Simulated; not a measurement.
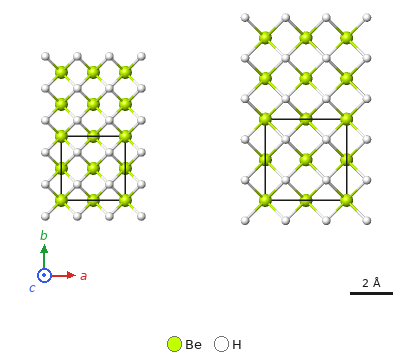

Two geometries of crystalline BeH$_{2}$ (built on the fluorite type), drawn at one scale. One is the start of a relaxation, the other its converged end. The picture is a ball-and-stick view of the conventional cell (4 times the calculation's cell), repeated 1 × 2 × 1 with one cell outlined, seen along the c axis. Lengths and directions refer to the drawn axes.

Computed with an electronic-structure code, DFT, PBEsol, plane waves, PAW. Set-up: plane-wave cutoff 420 eV; k-point mesh 12 × 12 × 12; occupations fermi dirac; smearing width 0.03 eV; no spin polarisation; cell and atoms relaxed; force threshold 0.01 eV/Å; at most 120 steps.

Which one is relaxed?

Answer. The right one is the relaxed one. The energy falls by 1038 meV per atom in 9 accepted moves (11 points after the start). All forces vanish by symmetry, so only the cell relaxes. Pressure: 214.90 GPa at the start and 0.02 GPa at the end. The SCF was repeated twice at an unchanged geometry on a basis and grid sized afresh for the cell, which shifted the energy by 30.2 meV per atom at most. No atom moves by more than 0.005 Å relative to the cell. Cell: a = b = c 3.103 → 3.940 Å (+27.0 %). Volume +104.7 %. Some distances before and after: Be–H 1.344 → 1.706 Å. The space group stays Fm-3m (No. 225).

Cost: the PBEsol relaxation behind this (3 atoms in its input) took 6.3 s of wall time on 2 threads of Arm Neoverse N1, with a peak memory of 0.26 GiB. Command: `dft run input.yaml --threads 2 --pin off --max-ram 2211MiB --backend cpu --events-out ev --progress --plain --runs-dir out`. The host was shared, and the program was a development build.
